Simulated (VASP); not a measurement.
## XPS shifts in Os3Au13

Aim: how the core levels of Os3Au13 differ from atom to atom, with and without the screening of the hole.

Program: VASP 6.6.1. Level of theory: PBEsol; plane waves and PAW (Au, Os), in the first sound run; inputs show where later runs differ. Results are calculated unless marked as measured.

## 1. The structure

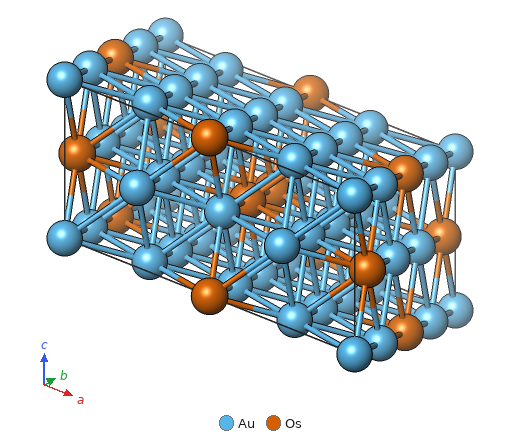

The starting structure, seen slightly off an axis (gold blue, osmium orange). This picture shows the conventional cell, with its axes. Some periodic images of atoms are drawn too.

As a file:

```xyz
16
Lattice="-8.2086 0.0000 0.0000 6.1565 -6.1565 4.1043 8.2086 8.2086 0.0000" Properties=species:S:1:pos:R:3 pbc="T T T"
Au    4.1043   -2.0522    2.0522
Au    6.1565    0.0000    2.0522
Au    8.2086    2.0522    2.0522
Au   10.2608    4.1043    2.0522
Au    0.0000    0.0000    0.0000
Au    2.0522    2.0522    0.0000
Au    4.1043    4.1043    0.0000
Au    6.1565    6.1565    0.0000
Au    0.0000   -2.0522    2.0522
Au    2.0522    0.0000    2.0522
Au    6.1565    4.1043    2.0522
Au   -4.1043    0.0000    0.0000
Au   -2.0522    2.0522    0.0000
Os    4.1043    2.0522    2.0522
Os    0.0000    4.1043    0.0000
Os    2.0522    6.1565    0.0000
```

## 2. Relaxation

The atoms are relaxed first inside the given cell, which is kept (ISIF = 0), since local probes depend on the positions.

Contents of INCAR:

```
SYSTEM = Os3Au13
PREC = Normal
ENCUT = 330
EDIFF = 1E-05
NELM = 100
ISMEAR = 0
SIGMA = 0.1
LREAL = Auto
ALGO = Fast
GGA = PS
NBANDS = 103
LASPH = .TRUE.
LWAVE = .FALSE.
LCHARG = .FALSE.
KPAR = 8
IBRION = 2
NSW = 50
ISIF = 0
EDIFFG = -0.05
```

Contents of POSCAR:

```
Os3Au13
1.0
   -8.2086353983      0.0000000000      0.0000000000
    6.1564765488     -6.1564765488      4.1043176992
    8.2086353983      8.2086353983      0.0000000000
Au Os
13 3
Direct
    0.0000000000      0.5000000000      0.1250000000
    0.0000000000      0.5000000000      0.3750000000
    0.0000000000      0.5000000000      0.6250000000
    0.0000000000      0.5000000000      0.8750000000
    0.0000000000      0.0000000000      0.0000000000
    0.0000000000      0.0000000000      0.2500000000
    0.0000000000      0.0000000000      0.5000000000
    0.0000000000      0.0000000000      0.7500000000
    0.5000000000      0.5000000000      0.1250000000
    0.5000000000      0.5000000000      0.3750000000
    0.5000000000      0.5000000000      0.8750000000
    0.5000000000      0.0000000000      0.0000000000
    0.5000000000      0.0000000000      0.2500000000
    0.5000000000      0.5000000000      0.6250000000
    0.5000000000      0.0000000000      0.5000000000
    0.5000000000      0.0000000000      0.7500000000
```

Contents of KPOINTS:

```
Automatic mesh
0
Gamma
7 5 7
0 0 0
```

Potentials, in the order of the species: Au and Os (PBE family, release 64).

Command:

```sh
mpirun -np 8 vasp_std
```

Output:

```text
[banner, memory and clock lines left out]
running    8 mpi-ranks, on    1 nodes
 distrk:  each k-point on    1 cores,    8 groups
 distr:  one band on    1 cores,    1 groups

 POSCAR found type information on POSCAR AuOs
 POSCAR found :  2 types and      16 ions
|                                                                             |
|           W    W    AA    RRRRR   N    N  II  N    N   GGGG   !!!           |
|           W    W   A  A   R    R  NN   N  II  NN   N  G    G  !!!           |
|           W    W  A    A  R    R  N N  N  II  N N  N  G       !!!           |
|           W WW W  AAAAAA  RRRRR   N  N N  II  N  N N  G  GGG   !            |
|           WW  WW  A    A  R   R   N   NN  II  N   NN  G    G                |
|           W    W  A    A  R    R  N    N  II  N    N   GGGG   !!!           |
|                                                                             |
|     For optimal performance we recommend to set                             |
|       NCORE = 2 up to number-of-cores-per-socket                            |
|     NCORE specifies how many cores store one orbital (NPAR=cpu/NCORE).      |
|     This setting can greatly improve the performance of VASP for DFT.       |
|     The default, NCORE=1 might be grossly inefficient on modern             |
|     multi-core architectures or massively parallel machines. Do your        |
|     Unfortunately you need to use the default for GW and RPA                |
|     calculations (for HF NCORE is supported but not extensively tested      |
|     yet).                                                                   |
|                                                                             |

|                                                                             |
|               ----> ADVICE to this user running VASP <----                  |
|                                                                             |
|     You enforced a specific xc type in the INCAR file but a different       |
|     [... a line on the potential file left out ...]
|     I HOPE YOU KNOW WHAT YOU ARE DOING!                                     |
|                                                                             |

 LDA part: xc-table for (Slater+PW92), standard interpolation
 POSCAR, INCAR and KPOINTS ok, starting setup
 FFT: planning ... GRIDC
 FFT: planning ... GRID_SOFT
 FFT: planning ... GRID
 WAVECAR not read
 entering main loop
       N       E                     dE             d eps       ncg     rms          rms(c)
DAV:   1     0.859830581074E+03    0.85983E+03   -0.63651E+04 14880   0.108E+03
DAV:   2    -0.436155772162E+02   -0.90345E+03   -0.85425E+03 15854   0.312E+02
DAV:   3    -0.867676563581E+02   -0.43152E+02   -0.40669E+02 16906   0.697E+01
DAV:   4    -0.878752035620E+02   -0.11075E+01   -0.10973E+01 16269   0.116E+01
DAV:   5    -0.879077610838E+02   -0.32558E-01   -0.32536E-01 16774   0.186E+00    0.380E+01
RMM:   6    -0.816292446477E+02    0.62785E+01   -0.19142E+01 14832   0.142E+01    0.252E+01
RMM:   7    -0.833456241007E+02   -0.17164E+01   -0.77278E+00 14952   0.726E+00    0.168E+01
RMM:   8    -0.837897740708E+02   -0.44415E+00   -0.50655E+00 15228   0.620E+00    0.153E+01
RMM:   9    -0.804857319725E+02    0.33040E+01   -0.16958E+00 15050   0.385E+00    0.526E+00
RMM:  10    -0.804324359147E+02    0.53296E-01   -0.32030E-01 14853   0.168E+00    0.146E+00
RMM:  11    -0.804178201429E+02    0.14616E-01   -0.44960E-02 14926   0.708E-01    0.704E-01
RMM:  12    -0.804178679624E+02   -0.47820E-04   -0.12187E-02 15273   0.267E-01    0.328E-01
RMM:  13    -0.804178819319E+02   -0.13969E-04   -0.19636E-03 15495   0.121E-01    0.149E-01
RMM:  14    -0.804178714149E+02    0.10517E-04   -0.64281E-04 15458   0.561E-02    0.702E-02
RMM:  15    -0.804178303950E+02    0.41020E-04   -0.96167E-05 12841   0.288E-02    0.278E-02
RMM:  16    -0.804178278562E+02    0.25388E-05   -0.28936E-05 10111   0.136E-02
   1 F= -.80417828E+02 E0= -.80380932E+02  d E =-.804178E+02
 curvature:   0.00 expect dE= 0.000E+00 dE for cont linesearch  0.000E+00
 trial: gam= 0.00000 g(F)=  0.331E+00 g(S)=  0.000E+00 ort = 0.000E+00 (trialstep = 0.100E+01)
 search vector abs. value=  0.331E+00
 bond charge predicted
       N       E                     dE             d eps       ncg     rms          rms(c)
DAV:   1    -0.806766792775E+02   -0.25885E+00   -0.81567E+01 14832   0.215E+01    0.131E+00
RMM:   2    -0.808539754670E+02   -0.17730E+00   -0.57194E-01 14832   0.267E+00    0.393E+00
RMM:   3    -0.807209813604E+02    0.13299E+00   -0.93405E-02 14839   0.115E+00    0.885E-01
RMM:   4    -0.807160150019E+02    0.49664E-02   -0.24074E-02 15162   0.533E-01    0.582E-01
RMM:   5    -0.807142288208E+02    0.17862E-02   -0.77046E-03 14946   0.280E-01    0.263E-01
RMM:   6    -0.807140181996E+02    0.21062E-03   -0.26959E-03 14894   0.173E-01    0.798E-02
RMM:   7    -0.807140250056E+02   -0.68061E-05   -0.60605E-04 15539   0.821E-02    0.299E-02
RMM:   8    -0.807140037385E+02    0.21267E-04   -0.18037E-04 14866   0.354E-02    0.134E-02
RMM:   9    -0.807140071553E+02   -0.34168E-05   -0.39389E-05 10357   0.172E-02
   2 F= -.80714007E+02 E0= -.80676233E+02  d E =-.296179E+00
[... from here on, the cycles between the ionic steps are left out ...]
   3 F= -.80925065E+02 E0= -.80890336E+02  d E =-.507237E+00
   4 F= -.80951937E+02 E0= -.80916027E+02  d E =-.534109E+00
   5 F= -.80963188E+02 E0= -.80927707E+02  d E =-.545360E+00
   6 F= -.81023084E+02 E0= -.80988118E+02  d E =-.598956E-01
   7 F= -.81023905E+02 E0= -.80988975E+02  d E =-.607170E-01
   8 F= -.81045316E+02 E0= -.81010013E+02  d E =-.214102E-01
   9 F= -.81045318E+02 E0= -.81010013E+02  d E =-.214122E-01
  10 F= -.81049222E+02 E0= -.81013859E+02  d E =-.390466E-02
  11 F= -.81052857E+02 E0= -.81017386E+02  d E =-.753938E-02
  12 F= -.81052880E+02 E0= -.81017410E+02  d E =-.756245E-02
  13 F= -.81052868E+02 E0= -.81017404E+02  d E =-.755056E-02
 curvature:  -0.25 expect dE=-0.173E-03 dE for cont linesearch -0.676E-05
 ZBRENT: accuracy reached
 trial: gam= 0.17412 g(F)=  0.705E-03 g(S)=  0.000E+00 ort = 0.328E-03 (trialstep = 0.195E+01)
 search vector abs. value=  0.938E-03
 bond charge predicted
       N       E                     dE             d eps       ncg     rms          rms(c)
DAV:   1    -0.810529403624E+02   -0.79087E-04   -0.10512E+00 14832   0.266E+00    0.101E-01
RMM:   2    -0.810542682682E+02   -0.13279E-02   -0.83286E-03 14832   0.380E-01    0.241E-01
RMM:   3    -0.810538118056E+02    0.45646E-03   -0.14306E-03 14832   0.150E-01    0.759E-02
RMM:   4    -0.810537951611E+02    0.16644E-04   -0.30951E-04 15444   0.709E-02    0.716E-02
RMM:   5    -0.810537776618E+02    0.17499E-04   -0.69163E-05 14350   0.329E-02    0.542E-02
RMM:   6    -0.810537393139E+02    0.38348E-04   -0.19203E-04 14940   0.415E-02    0.174E-02
RMM:   7    -0.810537425404E+02   -0.32265E-05   -0.26124E-05  8726   0.201E-02
  14 F= -.81053743E+02 E0= -.81018183E+02  d E =-.874374E-03
 trial-energy change:   -0.000874  1 .order   -0.000939   -0.001484   -0.000394
 step:   2.6514(harm=  2.6514)  dis= 0.00533  next Energy=   -81.053878 (dE=-0.101E-02)
 reached required accuracy - stopping structural energy minimisation
```

Wall time 37 min (8 MPI ranks of AMD EPYC 7R43, shared host); peak memory 6.3 GiB; 4.6 h of CPU time.

The logs omit lines about the potential files and the build; timing stands in the text.

From OUTCAR (step 2):

```text
ion  position               nearest neighbor table
   1  0.000  0.500  0.125-   7 2.90   8 2.90   8 2.90   7 2.90  10 2.90  11 2.90   2 2.90   4 2.90
                            15 2.90  12 2.90  16 2.90  13 2.90
   2  0.000  0.500  0.375-   8 2.90   5 2.90   5 2.90   8 2.90  14 2.90   9 2.90   1 2.90   3 2.90
                            16 2.90  12 2.90  13 2.90  15 2.90
   3  0.000  0.500  0.625-   5 2.90   6 2.90   6 2.90   5 2.90  11 2.90  10 2.90   2 2.90   4 2.90
                            16 2.90  13 2.90  15 2.90  12 2.90
   4  0.000  0.500  0.875-   6 2.90   7 2.90   7 2.90   6 2.90   9 2.90  14 2.90   1 2.90   3 2.90
                            13 2.90  15 2.90  16 2.90  12 2.90
   5  0.000  0.000  0.000-   2 2.90   3 2.90   3 2.90   2 2.90  13 2.90  16 2.90   6 2.90   8 2.90
                             9 2.90  11 2.90  14 2.90  10 2.90
   6  0.000  0.000  0.250-   3 2.90   4 2.90   4 2.90   3 2.90  15 2.90  12 2.90   5 2.90   7 2.90
                            10 2.90   9 2.90  11 2.90  14 2.90
   7  0.000  0.000  0.500-   4 2.90   1 2.90   1 2.90   4 2.90  16 2.90  13 2.90   6 2.90   8 2.90
                            11 2.90   9 2.90  10 2.90  14 2.90
   8  0.000  0.000  0.750-   1 2.90   2 2.90   2 2.90   1 2.90  12 2.90  15 2.90   5 2.90   7 2.90
                             9 2.90  10 2.90  14 2.90  11 2.90
   9  0.500  0.500  0.125-  15 2.90  16 2.90  16 2.90  15 2.90  11 2.90   4 2.90   2 2.90  10 2.90
                             5 2.90   8 2.90   7 2.90   6 2.90
  10  0.500  0.500  0.375-  16 2.90  12 2.90  12 2.90  16 2.90  14 2.90   1 2.90   3 2.90   9 2.90
                             5 2.90   6 2.90   8 2.90   7 2.90
  11  0.500  0.500  0.875-  13 2.90  15 2.90  15 2.90  13 2.90  14 2.90   3 2.90   1 2.90   9 2.90
                             7 2.90   8 2.90   6 2.90   5 2.90
  12  0.500  0.000  0.000-  10 2.90  14 2.90  14 2.90  10 2.90  16 2.90   8 2.90   6 2.90  13 2.90
                             3 2.90   4 2.90   1 2.90   2 2.90
  13  0.500  0.000  0.250-  14 2.90  11 2.90  11 2.90  14 2.90  15 2.90   5 2.90   7 2.90  12 2.90
                             1 2.90   4 2.90   2 2.90   3 2.90
  14  0.500  0.500  0.625-  12 2.90  13 2.90  13 2.90  12 2.90  11 2.90   2 2.90   4 2.90  10 2.90
                             6 2.90   7 2.90   8 2.90   5 2.90
  15  0.500  0.000  0.500-  11 2.90   9 2.90   9 2.90  11 2.90  16 2.90   6 2.90   8 2.90  13 2.90
                             1 2.90   2 2.90   3 2.90   4 2.90
  16  0.500  0.000  0.750-   9 2.90  10 2.90  10 2.90   9 2.90  15 2.90   7 2.90   5 2.90  12 2.90
                             2 2.90   3 2.90   1 2.90   4 2.90

  LATTYP: Found a base centered monoclinic cell.
 ALAT       =    10.0534841054
 B/A-ratio  =     1.1547005384
 C/A-ratio  =     0.5000000000
 COS(beta)  =    -0.3333333333

 Subroutine GETGRP returns: Found  4 space group operations
 (whereof  1 operations were pure point group operations)

The static configuration has the point symmetry C_1 .
 The point group associated with its full space group is C_2h.

 Found     72 irreducible k-points:

   k-points           NKPTS =     72   k-points in BZ     NKDIM =     72   number of bands    NBANDS=    103

   dimension x,y,z NGX =    36 NGY =   48 NGZ =   54
   dimension x,y,z NGXF=    72 NGYF=   96 NGZF=  108

   ENCUT  =  330.0 eV  24.25 Ry    4.92 a.u.  12.16 14.26 17.19*2*pi/ulx,y,z

   NELECT =     167.0000    total number of electrons

 k-points in reciprocal lattice and weights: Automatic mesh
   0.00000000  0.00000000  0.00000000       0.004
   0.14285714  0.00000000  0.00000000       0.008
   0.28571429 -0.00000000  0.00000000       0.008
   0.42857143  0.00000000  0.00000000       0.008
   0.00000000  0.20000000  0.00000000       0.008
   0.14285714  0.20000000  0.00000000       0.008
   0.28571429  0.20000000  0.00000000       0.008
   0.42857143  0.20000000  0.00000000       0.008
  -0.42857143  0.20000000  0.00000000       0.008
[...]
-0.28571429  0.40000000  0.42857143       0.016
  -0.14285714  0.40000000  0.42857143       0.016

 average (electrostatic) potential at core
       1 -64.6935       2 -64.9708       3 -64.6935       4 -64.9708       5 -64.7531
       6 -64.7531       7 -64.7531       8 -64.7531       9 -65.0819      10 -64.9098
      11 -64.9098      12 -64.9230      13 -64.9230      14 -43.0765      15 -43.4642
      16 -43.4642

 E-fermi :   8.5202

 k-point     1 :       0.0000    0.0000    0.0000
  band No.  band energies     occupation
    ...
     81       8.0299      2.00000
     82       8.1498      2.00000
     83       8.2911      1.99880
     84       8.3064      1.99750
     85       8.5122      1.09050
     86       8.8050      0.00006
     87       9.1246      0.00000
     88       9.4058      0.00000
     89       9.7310      0.00000
     90       9.9626      0.00000
    ...

 k-point     2 :       0.1429    0.0000    0.0000
  band No.  band energies     occupation
    ...
     81       7.9652      2.00000
     82       8.2887      1.99894
     83       8.4104      1.87964
     84       8.4178      1.85239
     85       8.4615      1.59322
     86       8.8354      0.00001
     87       9.0162      0.00000
     88       9.1127      0.00000
     89       9.3705      0.00000
     90       9.5714      0.00000
    ...

 k-point     3 :       0.2857   -0.0000    0.0000
  band No.  band energies     occupation
    ...
     80       7.9855      2.00000
     81       8.1323      2.00000
     82       8.3851      1.94393
     83       8.4054      1.89558
     84       8.5544      0.62827
     85       8.5703      0.47864
     86       8.9049      0.00000
     87       9.0404      0.00000
     88       9.4708      0.00000
     89       9.5177      0.00000
    ...

  energy-cutoff  :      330.00
  volume of cell :      276.56
      direct lattice vectors                 reciprocal lattice vectors
    -8.208635398  0.000000000  0.000000000    -0.121822928  0.121822928  0.365468784
     6.156476549 -6.156476549  4.104317699     0.000000000  0.000000000  0.243645856
     8.208635398  8.208635398  0.000000000     0.000000000  0.121822928  0.182734392

 POSITION                                       TOTAL-FORCE (eV/Angst)
 -----------------------------------------------------------------------------------
      4.10432     -2.05216      2.05216        -0.000000      0.000000      0.000000
     -2.08410      0.03194      2.03012         0.026241     -0.026241     -0.003755
      8.20864      2.05216      2.05216        -0.000000      0.000000      0.000000
     10.29273      4.07238      2.07420        -0.026241      0.026241      0.003755
      6.15725      2.03970      4.04710         0.001321     -0.000269     -0.019761
      2.05139      2.06461      0.05722        -0.001321      0.000269      0.019761
      4.09186      4.10509      0.05722        -0.000269      0.001321      0.019761
      4.11677     -0.00077      4.04710         0.000269     -0.001321     -0.019761
      0.00000     -2.05216      2.05216         0.000000      0.000000      0.000000
      2.02958     -0.02258      2.05216        -0.005113     -0.005113      0.000000
      6.17905      4.12689      2.05216         0.005113      0.005113      0.000000
      4.09042      8.19474      0.00000         0.007224      0.007224      0.000000
     -2.03826      2.06605      0.00000        -0.007224     -0.007224      0.000000
      4.10432      2.05216      2.05216        -0.000000      0.000000      0.000000
      0.17517      4.27949      0.00000         0.019827      0.019827      0.000000
      1.87699      5.98131      0.00000        -0.019827     -0.019827      0.000000
 -----------------------------------------------------------------------------------
    total drift:                                0.000000      0.000000      0.000000

  FREE ENERGIE OF THE ION-ELECTRON SYSTEM (eV)
  ---------------------------------------------------
  free  energy   TOTEN  =       -81.0537425404 eV

  energy  without entropy=      -80.9826227486  energy(sigma->0) =      -81.01818264

 reached required accuracy - stopping structural energy minimisation

[... 3 further parts left out ...]
```

CONTCAR:

```
Os3Au13
   1.00000000000000
    -8.2086353983000002    0.0000000000000000    0.0000000000000000
     6.1564765487999997   -6.1564765487999997    4.1043176992000001
     8.2086353983000002    8.2086353983000002    0.0000000000000000
  Au              Os
    13     3
Direct
     0.0000000000000000    0.5000000000000000    0.1250000000000000
     0.9997269813871767    0.4946303172434268    0.3748634906935884
     0.0000000000000000    0.5000000000000000    0.6250000000000000
     0.0002730186128230    0.5053696827565733    0.8751365093064116
     0.9774780088883657    0.9860593954470006    0.9880272817684245
     0.0225219911116343    0.0139406045529992    0.2619727182315755
     0.0225219911116343    0.0139406045529992    0.5105492728800586
     0.9774780088883657    0.9860593954470006    0.7394507271199414
     0.5000000000000000    0.5000000000000000    0.1250000000000000
     0.5000000000000000    0.5000000000000000    0.3722498175925551
     0.5000000000000000    0.5000000000000000    0.8777501824074448
     0.5000000000000000    0.0000000000000000    0.9983073238462880
     0.5000000000000000    0.0000000000000000    0.2516926761537122
     0.5000000000000000    0.5000000000000000    0.6250000000000000
     0.5000000000000000    0.0000000000000000    0.5213397516572071
     0.5000000000000000    0.0000000000000000    0.7286602483427929
```

This run has no spin polarisation. Its electron count is odd, so without a moment it is a metal by construction. The PAW data sets were made with PBE, which is usual practice but a small mismatch for other functionals. The run keeps the 4 symmetry operations of its start, so it cannot find a distortion of lower symmetry.

[end of part 1 of 4]

[Lines on the potential files, build, host, timing and source positions are cut from VASP's logs without a mark.]

[Logs are printed without paths, hosts, clocks, repeated set-up lines and the standing remarks that a program may print on its own settings, such as how far it seeks lower states.]

[Hosts, paths, dates, database ids (printed as entryN), source tags and the programs' standing remarks are cut or masked in the printed files.]
